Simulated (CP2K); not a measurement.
# BGeH3Cl2 (SMILES Cl[B](Cl)[GeH3]): revPBE-D3(BJ)/TZV2P-MOLOPT-PBE-GTH (core potential)

Aim: the energy change on altering one bond length of BGeH3Cl2 at revPBE-D3(BJ)/TZV2P-MOLOPT-PBE-GTH (core potential), from 2 runs. 

Program for the calculation: CP2K 2026.2.

## Step 1: The system as given

BGeH3Cl2: 7 atoms, total charge 0, spin state singlet. SMILES: `Cl[B](Cl)[GeH3]`. The shape is that of a PBE0-D4/def2-TZVP optimisation.

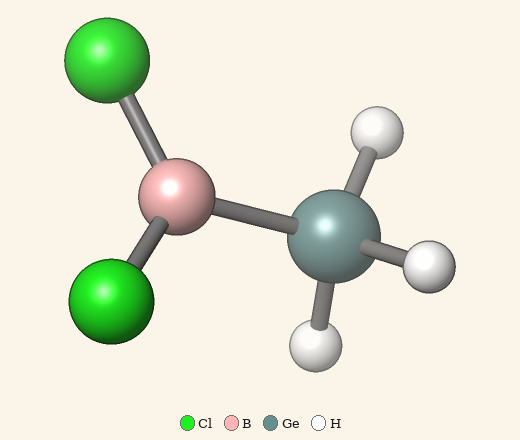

Viewed from a chosen angle; chlorine green, boron pink, germanium teal, hydrogen white.

## Step 2: The energy at revPBE-D3(BJ)/TZV2P-MOLOPT-PBE-GTH (core potential)

The input, qs.inp:

```
&GLOBAL
 PROJECT_NAME qs
 RUN_TYPE ENERGY
 PRINT_LEVEL MEDIUM
&END GLOBAL
&FORCE_EVAL
 METHOD Quickstep
 &DFT
  BASIS_SET_FILE_NAME BASIS_MOLOPT_UZH
  POTENTIAL_FILE_NAME POTENTIAL_UZH
  # Quickstep
  &QS
   METHOD GPW
   EPS_DEFAULT 1.0E-10
  &END QS
  &MGRID
   CUTOFF 400
   REL_CUTOFF 50
   NGRIDS 4
  &END MGRID
  &POISSON
   PERIODIC NONE
   POISSON_SOLVER MULTIPOLE
  &END POISSON
  &SCF
   SCF_GUESS ATOMIC
   EPS_SCF 1.0E-06
   MAX_SCF 30
   &OT
    MINIMIZER DIIS
    PRECONDITIONER FULL_SINGLE_INVERSE
   &END OT
   &OUTER_SCF
    EPS_SCF 1.0E-06
    MAX_SCF 5
   &END OUTER_SCF
  &END SCF
  &XC
   &XC_FUNCTIONAL
    &PBE
     PARAMETRIZATION REVPBE
    &END PBE
   &END XC_FUNCTIONAL
   &VDW_POTENTIAL
    POTENTIAL_TYPE PAIR_POTENTIAL
    &PAIR_POTENTIAL
     TYPE DFTD3(BJ)
     PARAMETER_FILE_NAME dftd3.dat
     REFERENCE_FUNCTIONAL revPBE
     R_CUTOFF 15
    &END PAIR_POTENTIAL
   &END VDW_POTENTIAL
  &END XC
  # extra output
  &PRINT
   &MOMENTS
    PERIODIC F
    REFERENCE COM
    MAX_MOMENT 1
   &END MOMENTS
   &MO_CUBES
    NLUMO 1
    NHOMO -1
    WRITE_CUBE F
   &END MO_CUBES
   &HIRSHFELD OFF
   &END HIRSHFELD
  &END PRINT
 &END DFT
 &SUBSYS
  &CELL
   ABC 10 10.9 10.1
   PERIODIC NONE
  &END CELL
  &COORD
   SCALED T
   Cl   0.65078000   0.39242661   0.65232673
   B    0.49647000   0.42970183   0.58329703
   Cl   0.36759000   0.32237156   0.59252475
   Ge   0.46352000   0.59671101   0.49184158
   H    0.42021000   0.57488532   0.34767327
   H    0.34922000   0.66421560   0.56301980
   H    0.58916000   0.67762844   0.49337624
  &END COORD
  &KIND Cl
   BASIS_SET TZV2P-MOLOPT-PBE-GTH-q7
   POTENTIAL GTH-PBE-q7
  &END KIND
  &KIND B
   BASIS_SET TZV2P-MOLOPT-PBE-GTH-q3
   POTENTIAL GTH-PBE-q3
  &END KIND
  &KIND Ge
   BASIS_SET TZV2P-MOLOPT-PBE-GTH-q4
   POTENTIAL GTH-PBE-q4
  &END KIND
  &KIND H
   BASIS_SET TZV2P-MOLOPT-PBE-GTH-q1
   POTENTIAL GTH-PBE-q1
  &END KIND
 &END SUBSYS
&END FORCE_EVAL
```

Launch:

```console
$ OMP_NUM_THREADS=1 cp2k.psmp -i qs.inp > qs.out 2>&1
```

What it wrote:

```text
CP2K| version string:                                       CP2K version 2026.2
[...]
 GLOBAL| Method name                                                        CP2K
[...]
 GLOBAL| Run type                                                         ENERGY
[...]
 DFT| Spin restricted Kohn-Sham (RKS) calculation                            RKS
 DFT| Multiplicity                                                             1
[...]
 DFT| Charge                                                                   0
[...]
 FUNCTIONAL| PBE:
[...]
 QS| Method:                                                                 GPW
[...]
 QS| Density cutoff [a.u.]:                                                200.0
[...]
 QS| Relative density cutoff [a.u.]:                                        25.0
[...]
                             - Atoms:                                          7
[...]
                             - Spherical basis functions:                    158
[...]
 Number of electrons:                                                         24
[...]
     1 OT DIIS     0.80E-01    1.2     0.09644311       -37.2487220173 -3.72E+01
[...]
    24 OT DIIS     0.80E-01    1.3     0.00000073       -38.5782633845 -2.55E-10
  *** SCF run converged in    24 steps ***
[...]
  Overlap energy of the core charge distribution:               0.00000223264125
  Self energy of the core charge distribution:                -86.02817420207886
  Core Hamiltonian energy:                                     20.80897751732502
  Hartree energy:                                              35.77406536764127
  Exchange-correlation energy:                                 -9.11777144664803
  Dispersion energy:                                           -0.01536285333590
  Total energy:                                               -38.57826338445525
[...]
                     Mulliken Population Analysis
 #  Atom  Element  Kind  Atomic population                           Net charge
       1     Cl       1          7.264418                             -0.264418
       2     B        2          2.476502                              0.523498
       3     Cl       1          7.269239                             -0.269239
       4     Ge       3          3.676610                              0.323390
       5     H        4          1.103347                             -0.103347
       6     H        4          1.103989                             -0.103989
       7     H        4          1.105896                             -0.105896
 # Total charge                             24.000000                 -0.000000
[...]
  Dipole moment [Debye]
    X=  0.2169056E-02 Y=  0.2078841E+00 Z= -0.1012048E+00  Total=      0.2312205
[...]
 HOMO - LUMO gap [eV] :    4.097835
 ENERGY| Total FORCE_EVAL ( QS ) energy [hartree]            -38.578263384455255
[...]
```

Wall time 34 s (1 thread of Arm Neoverse V2, shared host); peak memory 0.87 GiB.

## Step 3: The distorted shape at the same level

The input, molecule.xyz:

```xyz
7

Cl     2.780570    -0.492253     1.134138
B      1.237470    -0.085953     0.436938
Cl    -1.082400    -2.191800     0.604700
Ge     0.907970     1.734447    -0.486762
H      0.474870     1.496547    -1.942862
H     -0.235030     2.470247     0.232138
H      2.164370     2.616447    -0.471262
```

The input, qs.inp:

```
&GLOBAL
  PROJECT qs
  RUN_TYPE ENERGY
  PRINT_LEVEL MEDIUM
&END GLOBAL
&FORCE_EVAL
  METHOD Quickstep
  &DFT
    BASIS_SET_FILE_NAME BASIS_MOLOPT_UZH
    POTENTIAL_FILE_NAME POTENTIAL_UZH
    ! Quickstep
    &QS
      METHOD GPW
      EPS_DEFAULT 1.0E-10
    &END QS
    &MGRID
      CUTOFF 400
      REL_CUTOFF 50
      NGRIDS 4
    &END MGRID
    ! no periodic images
    &POISSON
      PERIODIC NONE
      POISSON_SOLVER MULTIPOLE
    &END POISSON
    ! self-consistent field
    &SCF
      SCF_GUESS ATOMIC
      EPS_SCF 1.0E-06
      MAX_SCF 100
      ADDED_MOS 5
      &DIAGONALIZATION
        ALGORITHM STANDARD
      &END DIAGONALIZATION
      &MIXING
        METHOD PULAY_MIXING
        ALPHA 0.4
        NBUFFER 4
      &END MIXING
    &END SCF
    &XC
      &XC_FUNCTIONAL
        &PBE
          PARAMETRIZATION REVPBE
        &END PBE
      &END XC_FUNCTIONAL
      &VDW_POTENTIAL
        POTENTIAL_TYPE PAIR_POTENTIAL
        &PAIR_POTENTIAL
          TYPE DFTD3(BJ)
          PARAMETER_FILE_NAME dftd3.dat
          REFERENCE_FUNCTIONAL revPBE
          R_CUTOFF 15
        &END PAIR_POTENTIAL
      &END VDW_POTENTIAL
    &END XC
    &PRINT
      &MOMENTS
        PERIODIC F
        REFERENCE COM
        MAX_MOMENT 1
      &END MOMENTS
      &MO ON
        ENERGIES T
        OCCUPATION_NUMBERS T
        NDIGITS 6
        &EACH
          QS_SCF 0
        &END EACH
        ADD_LAST NUMERIC
      &END MO
      &HIRSHFELD OFF
      &END HIRSHFELD
    &END PRINT
  &END DFT
  &SUBSYS
    &CELL
      ABC 10.9 11.8 10.1
      PERIODIC NONE
    &END CELL
    &TOPOLOGY
      COORD_FILE_NAME molecule.xyz
      COORD_FILE_FORMAT XYZ
      &CENTER_COORDINATES
      &END CENTER_COORDINATES
    &END TOPOLOGY
    &KIND Cl
      BASIS_SET TZV2P-MOLOPT-PBE-GTH-q7
      POTENTIAL GTH-PBE-q7
    &END KIND
    &KIND B
      BASIS_SET TZV2P-MOLOPT-PBE-GTH-q3
      POTENTIAL GTH-PBE-q3
    &END KIND
    &KIND Ge
      BASIS_SET TZV2P-MOLOPT-PBE-GTH-q4
      POTENTIAL GTH-PBE-q4
    &END KIND
    &KIND H
      BASIS_SET TZV2P-MOLOPT-PBE-GTH-q1
      POTENTIAL GTH-PBE-q1
    &END KIND
  &END SUBSYS
&END FORCE_EVAL
```

Launch:

```console
$ OMP_NUM_THREADS=1 cp2k.psmp -i qs.inp > qs.out 2>&1
```

What it wrote, shortened:

```text
CP2K| version string:                                       CP2K version 2026.2
[...]
 GLOBAL| Method name                                                        CP2K
[...]
 GLOBAL| Run type                                                         ENERGY
[...]
 DFT| Spin restricted Kohn-Sham (RKS) calculation                            RKS
 DFT| Multiplicity                                                             1
[...]
 DFT| Charge                                                                   0
[...]
 FUNCTIONAL| PBE:
[...]
 QS| Method:                                                                 GPW
[...]
 QS| Density cutoff [a.u.]:                                                200.0
[...]
 QS| Relative density cutoff [a.u.]:                                        25.0
[...]
                             - Atoms:                                          7
[...]
                             - Spherical basis functions:                    158
[...]
 Number of electrons:                                                         24
[...]
     1 NoMix/Diag. 0.40E+00    1.4     1.03775064       -38.1450623408 -3.81E+01
[...]
    26 Pulay/Diag. 0.40E+00    1.6     0.00000097       -38.4482101137 -1.07E-06
  *** SCF run converged in    26 steps ***
[...]
  Overlap energy of the core charge distribution:               0.00000210776831
  Self energy of the core charge distribution:                -86.02817420207886
  Core Hamiltonian energy:                                     20.42042951488809
  Hartree energy:                                              36.11611502322793
  Exchange-correlation energy:                                 -8.94319073257142
  Dispersion energy:                                           -0.01339182493452
  Total energy:                                               -38.44821011370045
[...]
                     Mulliken Population Analysis
 #  Atom  Element  Kind  Atomic population                           Net charge
       1     Cl       1          7.118792                             -0.118792
       2     B        2          2.717204                              0.282796
       3     Cl       1          7.405730                             -0.405730
[...]
  Dipole moment [Debye]
    X=  0.4913098E+01 Y=  0.4965805E+01 Z= -0.6184632E+00  Total=      7.0128635
 ENERGY| Total FORCE_EVAL ( QS ) energy [hartree]            -38.448210113700455
[...]
```

It took 44 s on 1 thread of Arm Neoverse V2, shared host; peak memory 1.4 GiB.

## Step 4: Outcome

Level: revPBE-D3(BJ)/TZV2P-MOLOPT-PBE-GTH (core potential).

```
                                                          quantity          value
                                         first shape: total energy   -38.57826 Eh
                                        first shape: dipole moment         0.23 D
                                          first shape: HOMO energy       -6.97 eV
                                          first shape: LUMO energy       -2.87 eV
                                        first shape: HOMO–LUMO gap        4.10 eV
                                    first shape: dispersion energy  -40.34 kJ/mol
                                     distorted shape: total energy   -38.44821 Eh
                                    distorted shape: dipole moment         7.01 D
                                      distorted shape: HOMO energy       -5.79 eV
                                      distorted shape: LUMO energy       -4.74 eV
                                    distorted shape: HOMO–LUMO gap        1.05 eV
                                distorted shape: dispersion energy  -35.16 kJ/mol
energy change with the B2–Cl3 bond stretched from 1.743 to 3.138 Å       3.539 eV
```

With the B2–Cl3 bond stretched from 1.743 to 3.138 Å the energy rises by 3.54 eV (82 kcal/mol). The first shape isn't relaxed at this level, so the change isn't measured from a minimum.
